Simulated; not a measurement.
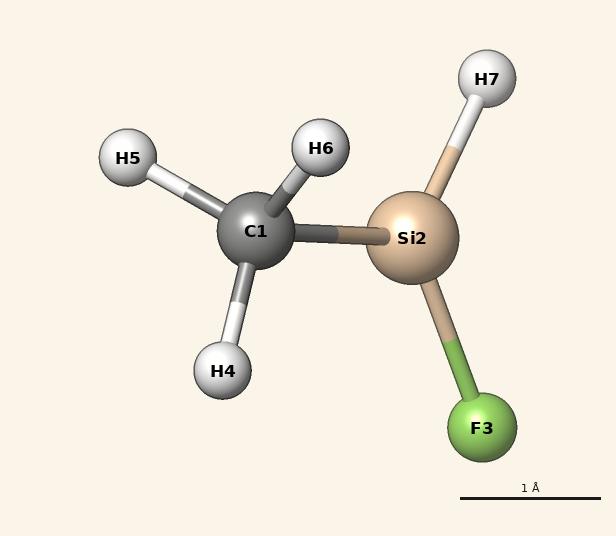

The atoms are numbered. The species has charge +1 and is a spin singlet. Computed geometry: PBE0-D4/def2-TZVP optimisation. No frequency run is at hand to confirm it as a minimum.

> What is the geometry at C1?

C1 has 4 neighbours (Si2 at 1.80, H4 at 1.09, H5 at 1.10, H6 at 1.10 Å); the arrangement is tetrahedral.

> Describe the coordination of atom 2.

Si2 has 3 neighbours (C1 at 1.80, F3 at 1.54, H7 at 1.47 Å); the arrangement is trigonal planar.

The PBE0-D4/def2-TZVP run behind this (7 atoms in its input) took 30 s of wall time on 2 threads of Intel Xeon Platinum 8259CL. The host was shared with other jobs. The program was a development build.
